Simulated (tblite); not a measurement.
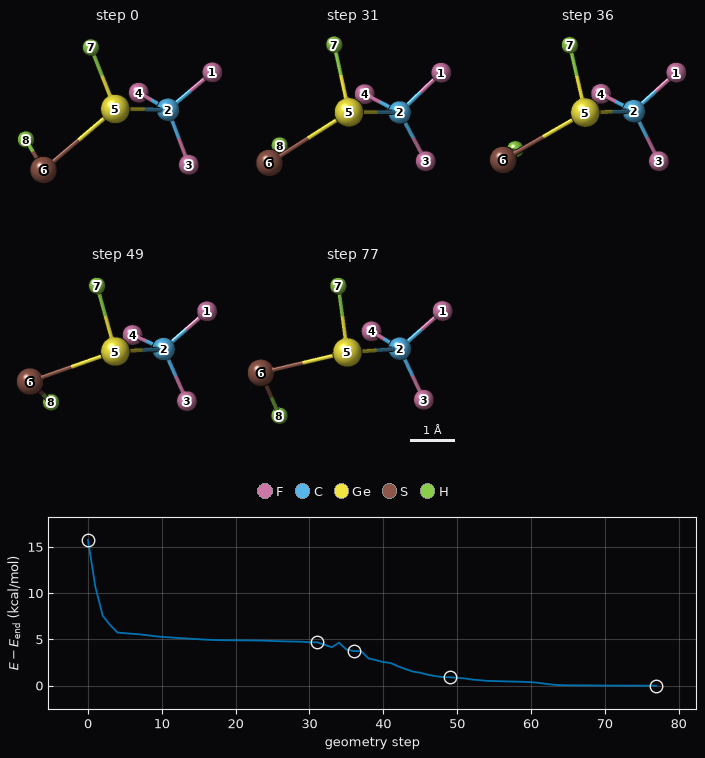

Frames of a relaxation of CH2F3GeS (multiplicity 2), marked on the history of the run. A ball-and-stick model, seen from a free direction.

Computed with tblite 0.8.0, GFN2-xTB geometry optimisation, gas phase. 

Question: Describe the path.

Answer: The largest move after the best rigid fit is that of S6, 0.99 Å. Largest moves by element: S 0.99 Å, H 0.97 Å, Ge 0.23 Å, F 0.15 Å, C 0.08 Å. Among the contacts that change: C2–Ge5 1.936 → 2.097 Å, S6–H8 1.415 → 1.331 Å, C2–F3 1.381 → 1.344 Å, F1–C2 1.366 → 1.339 Å. Bond angles that change, for instance: S6–Ge5–H7 109.6° → 98.2°, C2–Ge5–H7 109.9° → 98.7°, C2–Ge5–S6 109.9° → 102.2°. Among other motions, groups turn about Ge5–S6 by about 100°, C2–Ge5 by about 20°. The energy falls by 15.7 kcal/mol in 77 geometry steps. The run took 0.29 s on 1 thread of Arm Neoverse V2 (shared host). From step 0 to 31: H8 moves most (0.48 Å), energy −11.0 kcal/mol. From step 31 to 36: H8 moves most (0.09 Å), energy −0.95 kcal/mol. From step 36 to 49: S6 moves most (0.40 Å), energy −2.84 kcal/mol. From step 49 to 77: H8 moves most (0.42 Å), energy −0.91 kcal/mol.

| step | E − E(0), kcal/mol |
| --- | --- |
| 0 | 0.00 |
| 1 | -5.06 |
| 2 | -8.19 |
| 3 | -9.19 |
| 4 | -10.00 |
| 5 | -10.07 |
| 6 | -10.14 |
| 7 | -10.20 |
| 8 | -10.29 |
| 9 | -10.39 |
| 10 | -10.47 |
| 14 | -10.68 |
| 17 | -10.81 |
| 21 | -10.85 |
| 24 | -10.89 |
| 28 | -10.98 |
| 31 | -11.05 |
| 35 | -11.84 |
| 38 | -12.81 |
| 42 | -13.66 |
| 45 | -14.35 |
| 49 | -14.84 |
| 52 | -15.08 |
| 56 | -15.27 |
| 59 | -15.33 |
| 63 | -15.64 |
| 66 | -15.71 |
| 70 | -15.74 |
| 73 | -15.74 |
| 77 | -15.75 |
